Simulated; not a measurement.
C₇H₁₇InO: geometry relaxation (part 2 of 2)

The same run, continued: C₇H₁₇InO (InEt2(OiPr)); RKS PBE0-D4/def2-SVP. The geometry: GFN2-xTB start.

### Trajectory as extended XYZ, continued
```
26
Properties=species:S:1:pos:R:3:forces:R:3 step=2 energy=-14739.51748
In    0.8293    0.9905    0.1703   -0.0444  -0.4262   0.3610
C     2.9073    0.6419    0.5713   -0.0136  -0.0421  -0.0483
C     3.2498   -0.7807    1.0022   -0.0882   0.1450  -0.0876
H     3.2288    1.3908    1.3082    0.1561   0.0604   0.0036
H     3.3758    0.9029   -0.3902    0.2607   0.0109   0.0157
H     4.3405   -0.9263    1.0719    0.0295   0.0005   0.0118
H     2.8229   -1.0203    1.9869   -0.0128  -0.0142   0.0308
H     2.8539   -1.5240    0.2965   -0.0251  -0.0324  -0.0201
C    -0.7182    2.4692    0.2121   -0.0696   0.1065  -0.0329
C    -1.6187    2.4247    1.4456    0.1262  -0.0348  -0.1441
H    -1.2893    2.2873   -0.7102   -0.1129   0.1324  -0.0364
H    -0.2092    3.4370    0.1110   -0.1475   0.1832  -0.0322
H    -2.4194    3.1801    1.3855   -0.0182   0.0229   0.0035
H    -2.1064    1.4454    1.5637   -0.0183  -0.0270   0.0049
H    -1.0570    2.6227    2.3705    0.0084   0.0088   0.0570
O     0.0712   -0.8603   -0.1668   -0.1020  -0.1779  -0.1400
C    -1.1794   -1.1564   -0.7108    0.1288  -0.0798  -0.0018
C    -1.5416   -2.6004   -0.3688    0.0620   0.3230  -0.0792
C    -1.1830   -0.9285   -2.2224    0.0045  -0.0328   0.2964
H    -1.9679   -0.5041   -0.2762   -0.0838   0.0586   0.0310
H    -0.7928   -3.2765   -0.8002    0.0865  -0.1086  -0.0400
H    -2.5311   -2.8659   -0.7632   -0.1098  -0.0684  -0.0274
H    -1.5436   -2.7416    0.7185    0.0051  -0.0183   0.1129
H    -0.9434    0.1206   -2.4518    0.0002   0.0808  -0.0470
H    -0.4190   -1.5639   -2.6891    0.0880  -0.0616  -0.0885
H    -2.1595   -1.1642   -2.6643   -0.1100  -0.0087  -0.1032
26
Properties=species:S:1:pos:R:3:forces:R:3 step=3 energy=-14739.55776
In    0.8275    0.9714    0.2113    0.0051  -0.0367  -0.0888
C     2.9337    0.6646    0.5676    0.0141  -0.0684   0.0146
C     3.2233   -0.7690    0.9986    0.0916   0.0345  -0.0109
H     3.2807    1.3985    1.3120    0.0244   0.0017  -0.0031
H     3.4532    0.9103   -0.3761   -0.0532   0.0026   0.0356
H     4.3097   -0.9480    1.0873   -0.0333  -0.0202   0.0109
H     2.7734   -1.0001    1.9769    0.0091  -0.0092  -0.0049
H     2.8166   -1.5004    0.2842   -0.0029   0.0085   0.0093
C    -0.7157    2.4890    0.1943   -0.0504   0.0282   0.0273
C    -1.6014    2.4066    1.4353   -0.0284   0.0514  -0.0577
H    -1.3072    2.3233   -0.7210    0.0024   0.0048   0.0039
H    -0.2509    3.4838    0.1019   -0.0019  -0.0389   0.0024
H    -2.4161    3.1508    1.3965    0.0012  -0.0181   0.0308
H    -2.0741    1.4170    1.5418   -0.0063   0.0077   0.0003
H    -1.0362    2.5987    2.3614   -0.0088   0.0024   0.0135
O     0.0755   -0.8793   -0.1698    0.0283   0.0059  -0.0201
C    -1.1790   -1.1633   -0.7085    0.0143  -0.0363  -0.0018
C    -1.5438   -2.6042   -0.3670    0.0165   0.1271  -0.0362
C    -1.1883   -0.9310   -2.2184    0.0102  -0.0115   0.1170
H    -1.9645   -0.5070   -0.2677   -0.0208   0.0125  -0.0008
H    -0.7967   -3.2861   -0.8018    0.0026  -0.0221   0.0031
H    -2.5388   -2.8721   -0.7553   -0.0059  -0.0256   0.0071
H    -1.5395   -2.7458    0.7234    0.0024  -0.0081   0.0100
H    -0.9499    0.1208   -2.4482   -0.0062   0.0057  -0.0158
H    -0.4236   -1.5650   -2.6942    0.0047   0.0000  -0.0221
H    -2.1679   -1.1635   -2.6644   -0.0086   0.0021  -0.0237
26
Properties=species:S:1:pos:R:3:forces:R:3 step=4 energy=-14739.56106
In    0.8288    0.9681    0.2080   -0.0082  -0.0027   0.0145
C     2.9379    0.6541    0.5732   -0.0034  -0.0259   0.0072
C     3.2431   -0.7771    1.0002    0.0009   0.0304  -0.0146
H     3.2931    1.3898    1.3123   -0.0011   0.0067  -0.0075
H     3.4430    0.9028   -0.3762   -0.0014   0.0023   0.0073
H     4.3304   -0.9520    1.0775   -0.0094  -0.0023   0.0021
H     2.8052   -1.0119    1.9830    0.0059  -0.0056  -0.0004
H     2.8314   -1.5097    0.2904    0.0003  -0.0037   0.0021
C    -0.7243    2.4873    0.1960   -0.0082   0.0015   0.0190
C    -1.6209    2.4127    1.4296    0.0185   0.0006  -0.0324
H    -1.3108    2.3283   -0.7235    0.0096  -0.0047  -0.0039
H    -0.2518    3.4782    0.1082    0.0005  -0.0069  -0.0024
H    -2.4291    3.1634    1.3884    0.0002  -0.0019   0.0058
H    -2.1032    1.4273    1.5310   -0.0055   0.0042   0.0020
H    -1.0613    2.5976    2.3607   -0.0094  -0.0003   0.0070
O     0.0818   -0.8814   -0.1756    0.0166  -0.0092  -0.0202
C    -1.1762   -1.1605   -0.7076    0.0032  -0.0336  -0.0148
C    -1.5425   -2.5996   -0.3654    0.0060   0.0755  -0.0171
C    -1.1909   -0.9273   -2.2164    0.0005  -0.0059   0.0686
H    -1.9585   -0.5019   -0.2632   -0.0061   0.0045  -0.0019
H    -0.7987   -3.2842   -0.8027   -0.0016  -0.0096   0.0034
H    -2.5397   -2.8677   -0.7485   -0.0014  -0.0151   0.0066
H    -1.5332   -2.7416    0.7251    0.0013  -0.0067   0.0044
H    -0.9538    0.1248   -2.4470   -0.0049   0.0037  -0.0112
H    -0.4279   -1.5602   -2.6971   -0.0009   0.0020  -0.0098
H    -2.1719   -1.1590   -2.6606   -0.0019   0.0029  -0.0137
26
Properties=species:S:1:pos:R:3:forces:R:3 step=5 energy=-14739.56192
In    0.8310    0.9647    0.2123   -0.0066  -0.0002   0.0244
C     2.9398    0.6515    0.5767    0.0090  -0.0036   0.0062
C     3.2502   -0.7791    1.0003   -0.0132   0.0111  -0.0054
H     3.2965    1.3878    1.3147   -0.0056   0.0008  -0.0045
H     3.4418    0.9028   -0.3735    0.0034   0.0004  -0.0009
H     4.3377   -0.9524    1.0732   -0.0004   0.0010  -0.0009
H     2.8172   -1.0170    1.9846    0.0034  -0.0008  -0.0012
H     2.8369   -1.5119    0.2914    0.0018  -0.0010   0.0002
C    -0.7225    2.4837    0.1976   -0.0082   0.0010   0.0091
C    -1.6302    2.4104    1.4227    0.0154  -0.0073  -0.0110
H    -1.3006    2.3266   -0.7276    0.0056  -0.0024   0.0006
H    -0.2477    3.4737    0.1142    0.0023  -0.0016  -0.0005
H    -2.4346    3.1649    1.3773    0.0013   0.0011  -0.0024
H    -2.1189    1.4274    1.5176   -0.0004   0.0040  -0.0014
H    -1.0791    2.5899    2.3602   -0.0071  -0.0021  -0.0038
O     0.0894   -0.8839   -0.1833    0.0125  -0.0028  -0.0126
C    -1.1731   -1.1584   -0.7070   -0.0093  -0.0129  -0.0105
C    -1.5411   -2.5952   -0.3625   -0.0019   0.0199  -0.0036
C    -1.1964   -0.9236   -2.2146   -0.0018  -0.0017   0.0183
H    -1.9510   -0.4974   -0.2577    0.0039  -0.0003  -0.0015
H    -0.8022   -3.2830   -0.8037   -0.0052  -0.0002   0.0040
H    -2.5417   -2.8631   -0.7379    0.0047  -0.0037   0.0056
H    -1.5247   -2.7374    0.7282    0.0010  -0.0024  -0.0029
H    -0.9609    0.1287   -2.4465   -0.0026  -0.0023  -0.0033
H    -0.4362   -1.5556   -2.7014   -0.0053   0.0043  -0.0007
H    -2.1796   -1.1543   -2.6552    0.0034   0.0016  -0.0013
26
Properties=species:S:1:pos:R:3:forces:R:3 step=6 energy=-14739.56279
In    0.8372    0.9587    0.2235   -0.0047  -0.0061   0.0084
C     2.9466    0.6501    0.5850    0.0097   0.0172   0.0021
C     3.2627   -0.7807    1.0011   -0.0119  -0.0120   0.0064
H     3.3029    1.3857    1.3238   -0.0052  -0.0053   0.0022
H     3.4453    0.9072   -0.3654    0.0021  -0.0024  -0.0049
H     4.3508   -0.9521    1.0681    0.0060   0.0023  -0.0029
H     2.8360   -1.0245    1.9868    0.0004   0.0045  -0.0017
H     2.8479   -1.5121    0.2917    0.0026   0.0014  -0.0024
C    -0.7157    2.4775    0.2006   -0.0041   0.0007  -0.0049
C    -1.6463    2.4017    1.4074    0.0007  -0.0078   0.0170
H    -1.2768    2.3276   -0.7366    0.0055   0.0005   0.0092
H    -0.2355    3.4660    0.1305   -0.0019   0.0029   0.0030
H    -2.4437    3.1631    1.3538    0.0038   0.0008  -0.0063
H    -2.1456    1.4224    1.4856    0.0077   0.0058  -0.0059
H    -1.1126    2.5690    2.3576   -0.0057  -0.0032  -0.0167
O     0.1037   -0.8867   -0.2019    0.0031   0.0098   0.0001
C    -1.1683   -1.1541   -0.7070   -0.0148   0.0130  -0.0017
C    -1.5394   -2.5871   -0.3557   -0.0063  -0.0379   0.0112
C    -1.2113   -0.9182   -2.2130   -0.0020   0.0032  -0.0329
H    -1.9364   -0.4882   -0.2473    0.0127  -0.0051  -0.0016
H    -0.8112   -3.2808   -0.8061   -0.0060   0.0084   0.0025
H    -2.5469   -2.8527   -0.7141    0.0088   0.0105   0.0018
H    -1.5066   -2.7286    0.7351    0.0005   0.0034  -0.0088
H    -0.9777    0.1338   -2.4489    0.0013  -0.0062   0.0067
H    -0.4588   -1.5504   -2.7118   -0.0066   0.0034   0.0084
H    -2.2002   -1.1465   -2.6427    0.0044  -0.0017   0.0119
26
Properties=species:S:1:pos:R:3:forces:R:3 step=7 energy=-14739.56314
In    0.8424    0.9568    0.2287   -0.0002  -0.0050   0.0004
C     2.9522    0.6505    0.5907    0.0020   0.0114  -0.0008
C     3.2703   -0.7816    1.0006   -0.0049  -0.0101   0.0053
H     3.3060    1.3835    1.3330   -0.0016  -0.0039   0.0031
H     3.4506    0.9126   -0.3586    0.0027  -0.0021  -0.0018
H     4.3587   -0.9517    1.0664    0.0039   0.0018  -0.0020
H     2.8445   -1.0300    1.9854   -0.0005   0.0036  -0.0016
H     2.8565   -1.5106    0.2881    0.0018   0.0011  -0.0019
C    -0.7092    2.4768    0.2027   -0.0011  -0.0003  -0.0071
C    -1.6558    2.3927    1.3961   -0.0043  -0.0060   0.0164
H    -1.2575    2.3337   -0.7430    0.0017   0.0045   0.0082
H    -0.2279    3.4657    0.1462   -0.0015  -0.0015   0.0024
H    -2.4512    3.1558    1.3373    0.0031  -0.0002  -0.0038
H    -2.1575    1.4136    1.4594    0.0071   0.0051  -0.0046
H    -1.1350    2.5514    2.3546   -0.0041  -0.0024  -0.0144
O     0.1115   -0.8857   -0.2134   -0.0051   0.0106   0.0023
C    -1.1662   -1.1502   -0.7067   -0.0067   0.0102   0.0011
C    -1.5389   -2.5815   -0.3495   -0.0027  -0.0306   0.0098
C    -1.2221   -0.9164   -2.2125   -0.0013   0.0027  -0.0276
H    -1.9276   -0.4813   -0.2412    0.0081  -0.0043  -0.0015
H    -0.8180   -3.2787   -0.8060   -0.0032   0.0066   0.0009
H    -2.5509   -2.8440   -0.6974    0.0056   0.0098   0.0000
H    -1.4958   -2.7216    0.7410    0.0004   0.0035  -0.0059
H    -0.9875    0.1344   -2.4520    0.0018  -0.0037   0.0059
H    -0.4760   -1.5514   -2.7171   -0.0037   0.0010   0.0067
H    -2.2154   -1.1428   -2.6326    0.0025  -0.0018   0.0104
26
Properties=species:S:1:pos:R:3:forces:R:3 step=8 energy=-14739.56343
In    0.8501    0.9571    0.2317   -0.0013  -0.0057  -0.0103
C     2.9598    0.6520    0.5967   -0.0041   0.0002  -0.0022
C     3.2792   -0.7827    0.9972    0.0016  -0.0030   0.0019
H     3.3085    1.3797    1.3466    0.0026  -0.0011   0.0010
H     3.4614    0.9221   -0.3487   -0.0004   0.0004   0.0031
H     4.3679   -0.9508    1.0653   -0.0003   0.0008  -0.0004
H     2.8506   -1.0386    1.9789   -0.0005   0.0002  -0.0026
H     2.8697   -1.5073    0.2777    0.0008   0.0010   0.0009
C    -0.7000    2.4785    0.2044   -0.0021   0.0077  -0.0022
C    -1.6678    2.3771    1.3796    0.0006  -0.0061   0.0066
H    -1.2324    2.3520   -0.7531    0.0076   0.0042   0.0136
H    -0.2158    3.4675    0.1723   -0.0095  -0.0092   0.0015
H    -2.4607    3.1425    1.3178    0.0016  -0.0011   0.0007
H    -2.1717    1.3977    1.4184    0.0093   0.0107  -0.0025
H    -1.1635    2.5202    2.3494   -0.0064  -0.0027  -0.0149
O     0.1183   -0.8816   -0.2239   -0.0137   0.0037   0.0005
C    -1.1651   -1.1444   -0.7047    0.0092   0.0035   0.0038
C    -1.5394   -2.5737   -0.3391    0.0007  -0.0091   0.0037
C    -1.2346   -0.9158   -2.2110   -0.0008  -0.0001  -0.0067
H    -1.9196   -0.4716   -0.2342    0.0013  -0.0018  -0.0025
H    -0.8264   -3.2747   -0.8017   -0.0014   0.0025   0.0013
H    -2.5561   -2.8319   -0.6758    0.0035   0.0040   0.0004
H    -1.4852   -2.7105    0.7512    0.0000   0.0014  -0.0033
H    -0.9975    0.1330   -2.4560    0.0003  -0.0004   0.0018
H    -0.4964   -1.5560   -2.7201   -0.0014  -0.0004   0.0027
H    -2.2334   -1.1398   -2.6189    0.0029   0.0003   0.0042
```

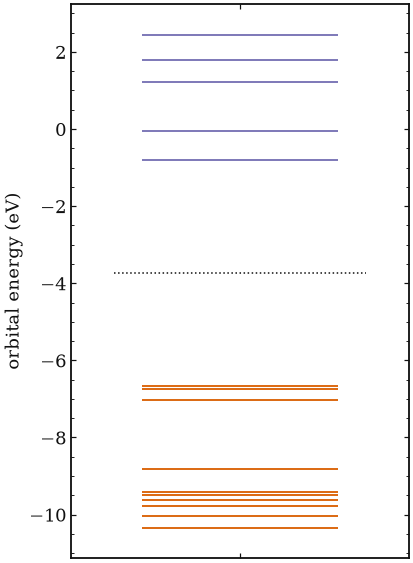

Fig. 1: Orbital energies near the frontier; the dotted line parts filled from empty levels, and levels within 0.02 eV of each other stand side by side. Highest filled −6.65 eV, lowest empty −0.80 eV, 5.85 eV apart.

### Key numbers

- outcome: converged
- total energy: −14739.5635 eV
- mean-field energy: −14739.0604 eV
- dispersion energy: −0.5031 eV
- HOMO: −6.65 eV
- LUMO: −0.80 eV
- largest force (length of the vector) at the end: 0.016 eV/Å
- dipole moment: 2.44 D
- wall time: 61 s (CPU time 3.8 min)
- peak memory: 0.85 GiB

Hardware used: 4 threads of Arm Neoverse V1. The host was shared, and the program was a development build.
